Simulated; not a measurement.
# C2H4AlN: geometry relaxation (part 2 of 3)

C2H4AlN; RKS PBE0-D4/def2-TZVP.

Geometry of the input (Å):
```
C  -0.4497  1.8826  -0.7189
C  0.1110  0.9196  -0.1954
N  0.5748  -0.1813  0.4312
Al -0.8185  -1.1255  1.2556
H  -0.9072  2.7384  -1.1906
H  -0.9237  -4.2130  0.3069
H  1.5878  -0.3345  0.3619
H  -0.6218  -4.8532  0.0008
```

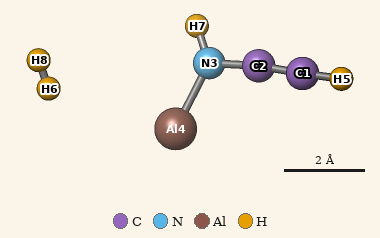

Fig. 1: The geometry at step 21 of the log (ball-and-stick view, seen at a tilt; atoms are numbered from 1 in the order of the input).

```
mean field -10217.36467814 eV, -375.4812263432 hartree, gradient 9.6e-6 eV, S^2 0.000000; 1 other end points of the search recorded, 0 dependent functions left out
the calculation of the forces begins
reference -10217.36470931 eV, -375.4812274886 hartree; 18, 18 occupied and 136, 136 virtual orbitals, 970 factors
Total energy: -10217.50535683 eV, -375.4863961897 hartree
Atom 0 at    -0.045343     1.839406    -0.496153 Å, force     0.001468    -0.000985     0.000936 eV/Å
Atom 1 at    -0.077219     0.654739    -0.268072 Å, force    -0.001783     0.001076     0.000607 eV/Å
Atom 2 at    -0.227962    -0.631422     0.071913 Å, force     0.001975    -0.001349    -0.002166 eV/Å
Atom 3 at    -1.624314    -0.930058     1.240407 Å, force    -0.000277     0.000074     0.000319 eV/Å
Atom 4 at     0.013195     2.876794    -0.718317 Å, force    -0.000302    -0.000387    -0.000706 eV/Å
Atom 5 at     0.268530    -3.809826     0.678046 Å, force    -0.003253    -0.000675    -0.004457 eV/Å
Atom 6 at     0.435186    -1.266008    -0.351207 Å, force    -0.001153     0.001629     0.001018 eV/Å
Atom 7 at    -0.189515    -3.900569     0.094766 Å, force     0.003325     0.000617     0.004448 eV/Å
Dipole moment:     0.071339    -0.335154     0.000139 e Å
```

## Trajectory as extended XYZ (Å, eV, eV/Å), 57 of the 76 frames kept, from step=1 to step=76
```
8
Properties=species:S:1:pos:R:3:forces:R:3 step=1 energy=-10217.42782
C    -0.4497    1.8826   -0.7189    0.7560  -1.3212   0.7212
C     0.1110    0.9196   -0.1954   -0.7872   1.3089  -0.7079
N     0.5748   -0.1813    0.4312    0.1026   0.1305  -0.1050
Al   -0.8185   -1.1255    1.2556    0.3382   0.2520  -0.2016
H    -0.9072    2.7384   -1.1906    0.2764  -0.4923   0.2696
H    -0.9237   -4.2130    0.3069    0.3049  -0.6603  -0.3087
H     1.5878   -0.3345    0.3619   -0.6871   0.1349   0.0269
H    -0.6218   -4.8532    0.0008   -0.3038   0.6474   0.3055
8
Properties=species:S:1:pos:R:3:forces:R:3 step=2 energy=-10217.48502
C    -0.4385    1.8860   -0.7124   -0.0567   0.1070  -0.0550
C     0.1114    0.9441   -0.1941    0.0239  -0.0813   0.0394
N     0.5707   -0.1472    0.4348   -0.0355  -0.0788   0.0340
Al   -0.8131   -1.0775    1.2604    0.2039   0.1370  -0.1105
H    -0.8894    2.7297   -1.1832    0.0677  -0.1117   0.0641
H    -0.9259   -4.2868    0.3009   -0.0050  -0.0007   0.0052
H     1.5684   -0.3117    0.3452   -0.2036   0.0341   0.0290
H    -0.6309   -4.9035   -0.0003    0.0054  -0.0056  -0.0062
8
Properties=species:S:1:pos:R:3:forces:R:3 step=4 energy=-10217.48831
C    -0.4338    1.9040   -0.7128   -0.0122   0.0210  -0.0126
C     0.1075    0.9528   -0.2044   -0.0023  -0.0252   0.0191
N     0.5604   -0.1459    0.4129    0.0111  -0.0053   0.0320
Al   -0.7991   -1.0687    1.2564    0.0403   0.0197  -0.0260
H    -0.8762    2.7529   -1.1731   -0.0008   0.0113  -0.0104
H    -0.9348   -4.3352    0.3141   -0.0138   0.0200   0.0149
H     1.5606   -0.2863    0.3587   -0.0363  -0.0178  -0.0019
H    -0.6322   -4.9406   -0.0003    0.0141  -0.0236  -0.0152
8
Properties=species:S:1:pos:R:3:forces:R:3 step=5 energy=-10217.48910
C    -0.4274    1.9186   -0.7201    0.0092  -0.0180   0.0102
C     0.1005    0.9655   -0.2007   -0.0266   0.0084   0.0021
N     0.5470   -0.1303    0.4273    0.0343   0.0194  -0.0212
Al   -0.7868   -1.0666    1.2884   -0.0026  -0.0016   0.0025
H    -0.8592    2.7679   -1.1900    0.0021   0.0055  -0.0044
H    -0.9400   -4.3727    0.3235    0.0126  -0.0274  -0.0125
H     1.5416   -0.2924    0.3422   -0.0168  -0.0122   0.0105
H    -0.6232   -4.9570   -0.0193   -0.0122   0.0259   0.0128
8
Properties=species:S:1:pos:R:3:forces:R:3 step=6 energy=-10217.48921
C    -0.4261    1.9227   -0.7208    0.0028  -0.0050   0.0036
C     0.0991    0.9689   -0.2005   -0.0108  -0.0029   0.0049
N     0.5448   -0.1270    0.4279    0.0176   0.0155  -0.0178
Al   -0.7860   -1.0634    1.2926   -0.0079  -0.0046   0.0058
H    -0.8552    2.7729   -1.1919    0.0009   0.0040  -0.0027
H    -0.9423   -4.3864    0.3290    0.0079  -0.0172  -0.0075
H     1.5381   -0.2936    0.3394   -0.0030  -0.0062   0.0058
H    -0.6201   -4.9611   -0.0243   -0.0075   0.0164   0.0080
8
Properties=species:S:1:pos:R:3:forces:R:3 step=8 energy=-10217.48934
C    -0.4222    1.9316   -0.7211   -0.0024   0.0064  -0.0025
C     0.0964    0.9737   -0.2019    0.0075  -0.0054   0.0010
N     0.5384   -0.1248    0.4239   -0.0106  -0.0018   0.0017
Al   -0.7899   -1.0571    1.2983   -0.0028  -0.0005   0.0010
H    -0.8447    2.7854   -1.1918   -0.0002  -0.0015   0.0013
H    -0.9479   -4.4183    0.3495    0.0102  -0.0168  -0.0107
H     1.5300   -0.2984    0.3329    0.0079   0.0024  -0.0030
H    -0.6075   -4.9591   -0.0384   -0.0096   0.0172   0.0112
8
Properties=species:S:1:pos:R:3:forces:R:3 step=9 energy=-10217.48937
C    -0.4202    1.9337   -0.7196    0.0032  -0.0054   0.0033
C     0.0961    0.9727   -0.2037   -0.0017   0.0070  -0.0038
N     0.5349   -0.1288    0.4190   -0.0050  -0.0017   0.0050
Al   -0.7959   -1.0562    1.2946   -0.0038  -0.0020   0.0010
H    -0.8406    2.7899   -1.1873   -0.0029   0.0048  -0.0029
H    -0.9486   -4.4261    0.3612    0.0112  -0.0167  -0.0124
H     1.5267   -0.3024    0.3300    0.0095  -0.0032  -0.0030
H    -0.5998   -4.9497   -0.0426   -0.0105   0.0171   0.0127
8
Properties=species:S:1:pos:R:3:forces:R:3 step=10 energy=-10217.48939
C    -0.4175    1.9359   -0.7174    0.0037  -0.0065   0.0045
C     0.0962    0.9724   -0.2033   -0.0038   0.0086  -0.0050
N     0.5313   -0.1314    0.4176   -0.0050  -0.0082   0.0010
Al   -0.8057   -1.0544    1.2894    0.0011   0.0019   0.0005
H    -0.8356    2.7941   -1.1834   -0.0026   0.0057  -0.0027
H    -0.9477   -4.4333    0.3741    0.0185  -0.0251  -0.0215
H     1.5210   -0.3130    0.3212    0.0057  -0.0018   0.0016
H    -0.5894   -4.9372   -0.0469   -0.0176   0.0254   0.0215
8
Properties=species:S:1:pos:R:3:forces:R:3 step=12 energy=-10217.48948
C    -0.4135    1.9382   -0.7145   -0.0027   0.0075  -0.0015
C     0.0943    0.9688   -0.2057    0.0045  -0.0109  -0.0003
N     0.5220   -0.1416    0.4093    0.0030   0.0037   0.0023
Al   -0.8192   -1.0492    1.2910    0.0029   0.0021  -0.0024
H    -0.8266    2.8017   -1.1760    0.0030  -0.0052   0.0033
H    -0.9399   -4.4304    0.3806   -0.0017   0.0030   0.0020
H     1.5106   -0.3303    0.3114   -0.0116   0.0023  -0.0015
H    -0.5752   -4.9241   -0.0448    0.0026  -0.0025  -0.0019
8
Properties=species:S:1:pos:R:3:forces:R:3 step=13 energy=-10217.48955
C    -0.4062    1.9424   -0.7092   -0.0008   0.0055   0.0018
C     0.0915    0.9636   -0.2081    0.0039  -0.0177  -0.0029
N     0.5067   -0.1564    0.3988    0.0136   0.0129  -0.0016
Al   -0.8433   -1.0406    1.2919    0.0089   0.0052  -0.0065
H    -0.8106    2.8140   -1.1639    0.0088  -0.0156   0.0092
H    -0.9273   -4.4261    0.3926   -0.0044   0.0062   0.0048
H     1.4914   -0.3618    0.2908   -0.0354   0.0089  -0.0001
H    -0.5497   -4.9020   -0.0415    0.0054  -0.0054  -0.0046
8
Properties=species:S:1:pos:R:3:forces:R:3 step=14 energy=-10217.48961
C    -0.3991    1.9461   -0.7039    0.0059  -0.0068   0.0098
C     0.0886    0.9583   -0.2103   -0.0009  -0.0141  -0.0087
N     0.4916   -0.1705    0.3893    0.0258   0.0173  -0.0070
Al   -0.8664   -1.0329    1.2927    0.0159   0.0090  -0.0107
H    -0.7946    2.8255   -1.1521    0.0127  -0.0231   0.0131
H    -0.9156   -4.4206    0.4032    0.0061  -0.0065  -0.0073
H     1.4719   -0.3929    0.2697   -0.0605   0.0167   0.0033
H    -0.5238   -4.8799   -0.0371   -0.0051   0.0075   0.0075
8
Properties=species:S:1:pos:R:3:forces:R:3 step=16 energy=-10217.48989
C    -0.3736    1.9531   -0.6837    0.0370  -0.0806   0.0416
C     0.0739    0.9305   -0.2215   -0.0302   0.0690  -0.0369
N     0.4320   -0.2273    0.3497    0.0801  -0.0152  -0.0065
Al   -0.9433   -1.0140    1.2972    0.0273   0.0129  -0.0202
H    -0.7323    2.8618   -1.1031    0.0093  -0.0227   0.0081
H    -0.8704   -4.3654    0.4181    0.0407  -0.0408  -0.0383
H     1.3951   -0.5032    0.1945   -0.1246   0.0352   0.0134
H    -0.4288   -4.8024    0.0000   -0.0395   0.0421   0.0388
8
Properties=species:S:1:pos:R:3:forces:R:3 step=17 energy=-10217.48922 accepted=F
C    -0.3693    1.9534   -0.6815    0.0235  -0.0433   0.0292
C     0.0751    0.9333   -0.2119   -0.0194   0.0351  -0.0256
N     0.4300   -0.2213    0.3680    0.1041  -0.0545  -0.0625
Al   -0.9549   -1.0114    1.2984    0.0305   0.0198  -0.0069
H    -0.7253    2.8601   -1.1076    0.0119  -0.0234   0.0139
H    -0.8646   -4.3608    0.4166    0.0168  -0.0163  -0.0150
H     1.3757   -0.5297    0.1669   -0.1520   0.0650   0.0515
H    -0.4141   -4.7905    0.0026   -0.0155   0.0176   0.0154
8
Properties=species:S:1:pos:R:3:forces:R:3 step=18 energy=-10217.49028
C    -0.3699    1.9511   -0.6800   -0.0184   0.0537  -0.0208
C     0.0732    0.9277   -0.2204   -0.0011  -0.0086  -0.0002
N     0.4260   -0.2307    0.3492    0.0480  -0.0217  -0.0019
Al   -0.9490   -1.0086    1.2956   -0.0283  -0.0202   0.0219
H    -0.7246    2.8605   -1.0990   -0.0037   0.0097  -0.0051
H    -0.8697   -4.3682    0.4221   -0.0007   0.0010   0.0012
H     1.3821   -0.5133    0.1831    0.0021  -0.0141   0.0057
H    -0.4156   -4.7855    0.0008    0.0021   0.0004  -0.0008
8
Properties=species:S:1:pos:R:3:forces:R:3 step=20 energy=-10217.49075
C    -0.3557    1.9560   -0.6726    0.0015  -0.0173   0.0101
C     0.0639    0.9167   -0.2243    0.0166   0.0031  -0.0052
N     0.3969   -0.2541    0.3351   -0.0170   0.0044  -0.0038
Al   -0.9801   -1.0051    1.3054    0.0057   0.0029  -0.0022
H    -0.6928    2.8766   -1.0828    0.0039  -0.0075   0.0030
H    -0.8501   -4.3505    0.4319    0.0188  -0.0147  -0.0154
H     1.3399   -0.5670    0.1473   -0.0124   0.0129  -0.0022
H    -0.3695   -4.7396    0.0115   -0.0171   0.0162   0.0158
8
Properties=species:S:1:pos:R:3:forces:R:3 step=21 energy=-10217.48926 accepted=F
C    -0.3205    1.9588   -0.6451    0.0572  -0.1807   0.0698
C     0.0460    0.8817   -0.2339   -0.0327   0.1434  -0.0563
N     0.3206   -0.3220    0.2913    0.1304   0.0024  -0.0841
Al   -1.0693   -0.9900    1.3065    0.0309   0.0143  -0.0188
H    -0.6110    2.9102   -1.0256    0.0283  -0.0883   0.0361
H    -0.7945   -4.2909    0.4613    0.2117  -0.1249  -0.1589
H     1.2319   -0.7013    0.0489   -0.2164   0.1065   0.0526
H    -0.2507   -4.6134    0.0480   -0.2094   0.1273   0.1596
8
Properties=species:S:1:pos:R:3:forces:R:3 step=22 energy=-10217.49121
C    -0.3385    1.9551   -0.6580    0.0033  -0.0106   0.0063
C     0.0557    0.8975   -0.2294    0.0024   0.0072  -0.0056
N     0.3583   -0.2903    0.3116    0.0523  -0.0054  -0.0262
Al   -1.0264   -0.9975    1.3035    0.0067   0.0018  -0.0022
H    -0.6524    2.8913   -1.0522    0.0088  -0.0227   0.0098
H    -0.8176   -4.3132    0.4474    0.0393  -0.0284  -0.0314
H     1.2869   -0.6339    0.0990   -0.0753   0.0282   0.0174
H    -0.3134   -4.6760    0.0295   -0.0373   0.0300   0.0319
8
Properties=species:S:1:pos:R:3:forces:R:3 step=24 energy=-10217.49069 accepted=F
C    -0.3121    1.9565   -0.6402    0.0371  -0.1040   0.0453
C     0.0471    0.8786   -0.2281   -0.0245   0.0647  -0.0343
N     0.3106   -0.3265    0.2978    0.0817  -0.0209  -0.0910
Al   -1.0891   -0.9848    1.3059    0.0330   0.0175  -0.0093
H    -0.5950    2.9085   -1.0216    0.0178  -0.0465   0.0241
H    -0.7754   -4.2844    0.4699    0.0829  -0.0450  -0.0629
H     1.1990   -0.7314    0.0205   -0.1475   0.0866   0.0647
H    -0.2326   -4.5834    0.0471   -0.0805   0.0476   0.0634
8
Properties=species:S:1:pos:R:3:forces:R:3 step=25 energy=-10217.49016 accepted=F
C    -0.3122    1.9503   -0.6395   -0.0598   0.2010  -0.0739
C     0.0456    0.8737   -0.2363   -0.0271   0.0388  -0.0177
N     0.3028   -0.3277    0.2791    0.1275  -0.2589   0.0801
Al   -1.0786   -0.9859    1.3030   -0.0415  -0.0234   0.0327
H    -0.5937    2.9017   -1.0123   -0.0236   0.0946  -0.0371
H    -0.7758   -4.2871    0.4745   -0.0032   0.0021   0.0041
H     1.2084   -0.7053    0.0385    0.0221  -0.0543   0.0154
H    -0.2438   -4.5866    0.0444    0.0057   0.0000  -0.0037
8
Properties=species:S:1:pos:R:3:forces:R:3 step=26 energy=-10217.49213
C    -0.3168    1.9543   -0.6425    0.0030  -0.0038   0.0027
C     0.0452    0.8768   -0.2368   -0.0093   0.0164  -0.0088
N     0.3109   -0.3286    0.2822    0.0482  -0.0255  -0.0056
Al   -1.0741   -0.9884    1.3056    0.0016  -0.0008  -0.0012
H    -0.6022    2.9065   -1.0180    0.0019   0.0000   0.0003
H    -0.7808   -4.2847    0.4682    0.0129  -0.0078  -0.0088
H     1.2206   -0.7043    0.0471   -0.0476   0.0117   0.0121
H    -0.2502   -4.5986    0.0456   -0.0107   0.0098   0.0093
8
Properties=species:S:1:pos:R:3:forces:R:3 step=28 energy=-10217.49323
C    -0.2816    1.9484   -0.6177    0.0223  -0.0547   0.0205
C     0.0296    0.8430   -0.2433   -0.0315   0.0700  -0.0299
N     0.2377   -0.3861    0.2457    0.1178  -0.0676  -0.0431
Al   -1.1510   -0.9792    1.3057    0.0106   0.0045  -0.0049
H    -0.5216    2.9233   -0.9672    0.0081  -0.0206   0.0097
H    -0.7145   -4.2270    0.5028    0.0790  -0.0342  -0.0593
H     1.1078   -0.8209   -0.0417   -0.1301   0.0655   0.0469
H    -0.1539   -4.4684    0.0670   -0.0763   0.0371   0.0601
8
Properties=species:S:1:pos:R:3:forces:R:3 step=29 energy=-10217.49375
C    -0.2685    1.9444   -0.6083    0.0279  -0.0744   0.0258
C     0.0231    0.8291   -0.2470   -0.0314   0.0675  -0.0279
N     0.2096   -0.4092    0.2294    0.1138  -0.0467  -0.0535
Al   -1.1777   -0.9790    1.3042    0.0125   0.0062  -0.0074
H    -0.4909    2.9278   -0.9466    0.0102  -0.0332   0.0137
H    -0.6885   -4.2032    0.5170    0.0931  -0.0350  -0.0701
H     1.0661   -0.8616   -0.0720   -0.1361   0.0776   0.0485
H    -0.1205   -4.4154    0.0747   -0.0901   0.0379   0.0708
8
Properties=species:S:1:pos:R:3:forces:R:3 step=30 energy=-10217.49443
C    -0.2465    1.9369   -0.5929    0.0354  -0.1111   0.0336
C     0.0089    0.8037   -0.2586   -0.0343   0.0758  -0.0281
N     0.1552   -0.4512    0.1907    0.1237  -0.0020  -0.0420
Al   -1.2191   -0.9780    1.3043    0.0129   0.0057  -0.0194
H    -0.4362    2.9356   -0.9074    0.0125  -0.0609   0.0188
H    -0.6422   -4.1618    0.5418    0.1135  -0.0339  -0.0868
H     1.0007   -0.9225   -0.1139   -0.1534   0.0895   0.0361
H    -0.0682   -4.3296    0.0872   -0.1104   0.0369   0.0878
8
Properties=species:S:1:pos:R:3:forces:R:3 step=32 energy=-10217.49573
C    -0.2346    1.9329   -0.5865    0.0249  -0.0647   0.0212
C     0.0048    0.7955   -0.2573   -0.0248   0.0434  -0.0200
N     0.1351   -0.4620    0.1872    0.1029  -0.0342  -0.0434
Al   -1.2415   -0.9743    1.3047    0.0155   0.0062  -0.0152
H    -0.4100    2.9352   -0.8960    0.0077  -0.0372   0.0123
H    -0.6163   -4.1487    0.5512    0.0379  -0.0101  -0.0273
H     0.9596   -0.9522   -0.1424   -0.1292   0.0831   0.0439
H    -0.0446   -4.2934    0.0904   -0.0349   0.0135   0.0285
8
Properties=species:S:1:pos:R:3:forces:R:3 step=33 energy=-10217.49697
C    -0.2130    1.9237   -0.5728    0.0189  -0.0444   0.0156
C    -0.0062    0.7753   -0.2613   -0.0163   0.0313  -0.0161
N     0.0911   -0.4909    0.1654    0.0902  -0.0475  -0.0406
Al   -1.2802   -0.9733    1.3026    0.0156   0.0048  -0.0143
H    -0.3593    2.9352   -0.8660    0.0040  -0.0271   0.0082
H    -0.5691   -4.1159    0.5743    0.0272  -0.0052  -0.0191
H     0.8907   -1.0042   -0.1887   -0.1153   0.0796   0.0459
H    -0.0014   -4.2168    0.0978   -0.0243   0.0085   0.0204
8
Properties=species:S:1:pos:R:3:forces:R:3 step=34 energy=-10217.49747
C    -0.1808    1.9092   -0.5519    0.0241  -0.1087   0.0325
C    -0.0211    0.7459   -0.2654   -0.0113   0.0882  -0.0317
N     0.0296   -0.5319    0.1361    0.1088  -0.0548  -0.0840
Al   -1.3379   -0.9749    1.2945    0.0230   0.0054  -0.0156
H    -0.2855    2.9332   -0.8220    0.0054  -0.0616   0.0166
H    -0.4980   -4.0713    0.6127    0.1320  -0.0058  -0.1153
H     0.7878   -1.0791   -0.2600   -0.1522   0.1290   0.0808
H     0.0585   -4.0982    0.1075   -0.1297   0.0082   0.1168
8
Properties=species:S:1:pos:R:3:forces:R:3 step=36 energy=-10217.49914
C    -0.1713    1.9094   -0.5487   -0.0032  -0.0044   0.0067
C    -0.0250    0.7446   -0.2688   -0.0002   0.0034  -0.0038
N     0.0141   -0.5346    0.1258    0.0099   0.0096  -0.0124
Al   -1.3488   -0.9774    1.2852   -0.0159  -0.0062   0.0125
H    -0.2719    2.9333   -0.8146    0.0054  -0.0031  -0.0015
H    -0.4596   -4.0762    0.6432    0.0024   0.0004   0.0022
H     0.7749   -1.0773   -0.2588    0.0016  -0.0021  -0.0025
H     0.0402   -4.0888    0.0880    0.0000   0.0024  -0.0012
8
Properties=species:S:1:pos:R:3:forces:R:3 step=37 energy=-10217.49914
C    -0.1714    1.9095   -0.5486   -0.0031  -0.0041   0.0065
C    -0.0249    0.7446   -0.2688   -0.0002   0.0036  -0.0038
N     0.0142   -0.5346    0.1257    0.0101   0.0095  -0.0126
Al   -1.3485   -0.9777    1.2851   -0.0163  -0.0063   0.0129
H    -0.2720    2.9333   -0.8145    0.0053  -0.0031  -0.0015
H    -0.4597   -4.0764    0.6435    0.0004   0.0005   0.0045
H     0.7751   -1.0772   -0.2590    0.0018  -0.0023  -0.0026
H     0.0397   -4.0885    0.0881    0.0021   0.0023  -0.0035
8
Properties=species:S:1:pos:R:3:forces:R:3 step=39 energy=-10217.43941 accepted=F
C    -0.1416    1.9021   -0.5172    0.0344  -0.0460  -0.0240
C    -0.0474    0.7233   -0.2727    0.0213   0.0626  -0.0180
N    -0.0500   -0.5683    0.0812   -0.0521   0.0231   0.0301
Al   -1.3966   -1.0118    1.2637    0.0093   0.0053  -0.0097
H    -0.1787    2.9339   -0.7723   -0.0288  -0.0345   0.0332
H    -0.2800   -4.0493    0.7848    0.5360   0.1715  -1.7144
H     0.6875   -1.1220   -0.3313    0.0129  -0.0144  -0.0091
H    -0.0407   -3.9748    0.0151   -0.5330  -0.1676   1.7120
8
Properties=species:S:1:pos:R:3:forces:R:3 step=40 energy=-10217.49973
C    -0.1576    1.9048   -0.5422    0.0010  -0.0002   0.0006
C    -0.0312    0.7358   -0.2704   -0.0160   0.0026   0.0091
N    -0.0127   -0.5465    0.1157    0.0170   0.0099  -0.0164
Al   -1.3718   -0.9855    1.2829   -0.0002   0.0013  -0.0016
H    -0.2394    2.9317   -0.8031    0.0034  -0.0035   0.0003
H    -0.4014   -4.0667    0.6787    0.0032   0.0008   0.0015
H     0.7392   -1.0959   -0.2774   -0.0076  -0.0123   0.0076
H     0.0274   -4.0447    0.0673   -0.0008   0.0014  -0.0010
```

Timing: a run of the PBE0-D4/def2-TZVP calculation behind this (8 atoms in its input) took 4.8 min of wall time on 2 threads of Intel Xeon Platinum 8259CL. Launch command: `dft run in.yaml --threads 2 --pin off --events-out ev --progress --plain --max-ram 4352MiB`. The host was shared, and the program was a development build.
